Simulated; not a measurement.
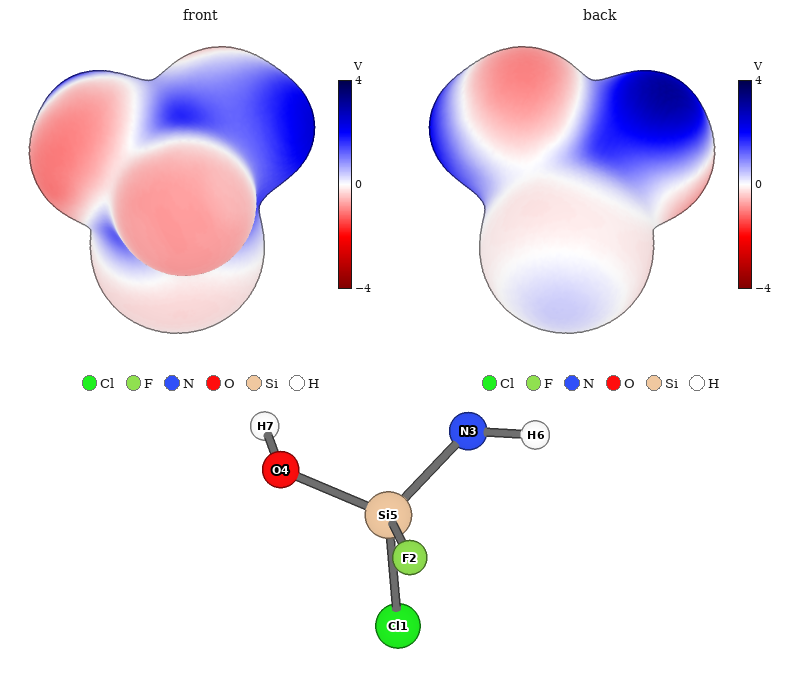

Figure 1: ClFH2NOSi (doublet). The molecular electrostatic potential painted on the density surface at 0.002 e/bohr³, seen from the front and from behind; the colour scale runs from red (negative) to blue (positive). The bare structure is drawn below in the same view.

Geometry: PBE-D3(BJ)/def2-SVP.

The calculation used isolated molecule in a Gaussian basis; Kohn-Sham density functional theory, functional PBE0.

```yaml
atoms:
  - { symbol: Cl, position_ang: [0.4842, -1.4749, -0.8885] }
  - { symbol: F, position_ang: [-1.8369, 0.1094, -1.9049] }
  - { symbol: N, position_ang: [-0.9525, 0.5825, 0.7790] }
  - { symbol: O, position_ang: [0.2879, 1.5636, -1.5195] }
  - { symbol: Si, position_ang: [-0.5758, 0.2991, -0.8987] }
  - { symbol: H, position_ang: [-1.8817, 0.2285, 1.0756] }
  - { symbol: H, position_ang: [0.9266, 1.9608, -0.9012] }
```

Q: Where is the surface potential most negative and most positive?

A: The most negative region (about −1.0 V) lies over O4, the most positive (about +3.1 V) over H7. Cl1 shows a σ-hole: about +0.4 V at the tip opposite its bond, against about −0.2 V on its flanks. O4 is a likely acceptor of a hydrogen bond.

Timing: the run behind this (7 atoms in its input) took 24 s of wall time on 2 threads of Arm Neoverse N1. Launch command: `dft run input.yaml --threads 2 --pin off --max-ram 4350MiB --events-out events.jsonl --progress --plain --runs-dir runs`. The host was shared with other jobs. The program was a development build.
